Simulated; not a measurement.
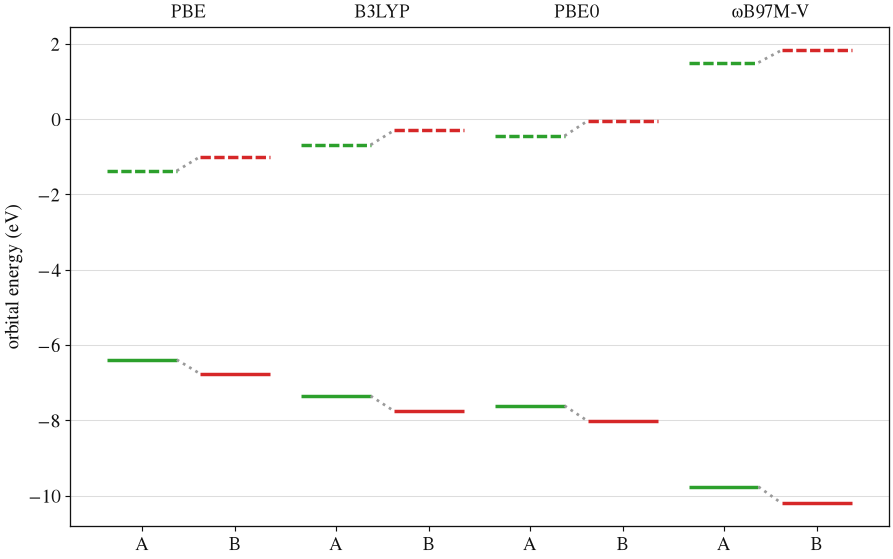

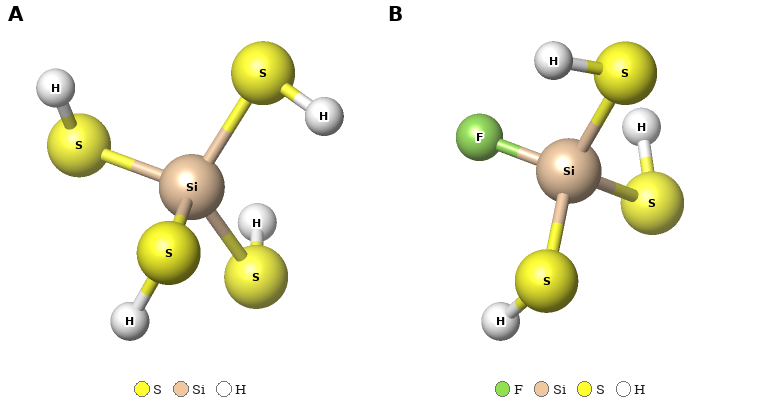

One change: A, SiH₄S₄ (SMILES S[Si](S)(S)S), becomes B, SiH₃S₃F (SMILES F[Si](S)(S)S). SH on Si is replaced by F. HOMO (solid) and LUMO (dashed) computed in def2-TZVPP at PBE0-D4/def2-TZVP geometries, both minima by their frequencies, gas phase. Empty levels above zero depend strongly on the basis.

What does the change do to HOMO and LUMO?

Answer. PBE: the HOMO falls by 0.37 eV, the LUMO rises by 0.37 eV, and the separation goes from 5.02 to 5.76 eV. B3LYP: the HOMO falls by 0.40 eV, the LUMO rises by 0.38 eV, and the separation goes from 6.67 to 7.45 eV. PBE0: the HOMO falls by 0.41 eV, the LUMO rises by 0.40 eV, and the separation goes from 7.17 to 7.98 eV. ωB97M-V: the HOMO falls by 0.44 eV, the LUMO rises by 0.33 eV, and the separation goes from 11.27 to 12.04 eV.

Do the functionals agree on the effect?

Answer. They agree on the direction for both levels; the HOMO shift lies between −0.44 and −0.37 eV and the LUMO shift between 0.33 and 0.40 eV, while the separations themselves differ by up to 6.3 eV between functionals.
